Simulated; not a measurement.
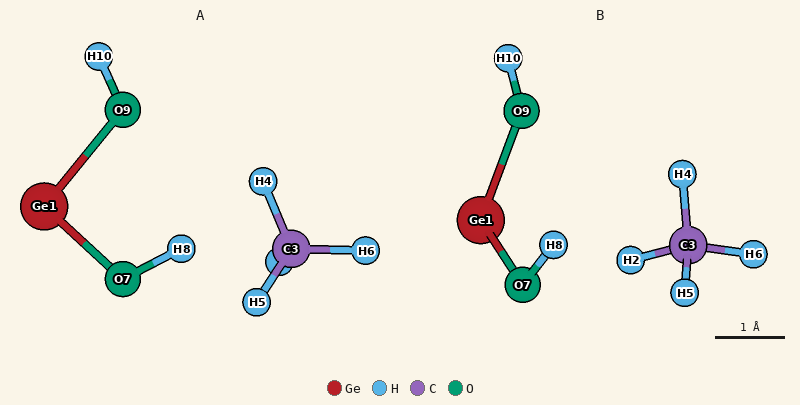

Two geometries of CH₆GeO₂, drawn at one scale. One is the start of a relaxation, the other its converged end. Style: ball-and-stick. Shown from a free direction.

These are results of RKS B3LYP-D4/def2-SVP, not measurements. Set-up: no spin polarisation; force threshold 0.03 eV/Å; at most 50 steps.

> Which one is relaxed?

Structure A is the relaxed one. The run was meant to prepare an end point of a later path (reaction) calculation, from a guessed geometry; whether the relaxed structure still is that end point isn't judged here. The energy falls by 0.049 eV in 20 accepted moves (21 points after the start). The largest force component goes from 0.21 to 0.0095 eV/Å. The line search rejected the trial step at point 2 of the run, counted from 0. The forces were under the threshold at step 16 (counted from 0), but the run went on from there. Ge1 moves most after the best rigid fit: 0.87 Å. Largest moves by element: Ge 0.87 Å, H 0.85 Å, O 0.16 Å, C 0.11 Å. Among the contacts that change: H2–C3 1.106 → 1.100 Å. The run took 53 s on 2 threads of Arm Neoverse V1 (shared host), peak memory 0.23 GiB.

Limits of the set-up: the start holds two separate molecules, 2.8 Å apart at their closest, whose relative position is a soft coordinate.
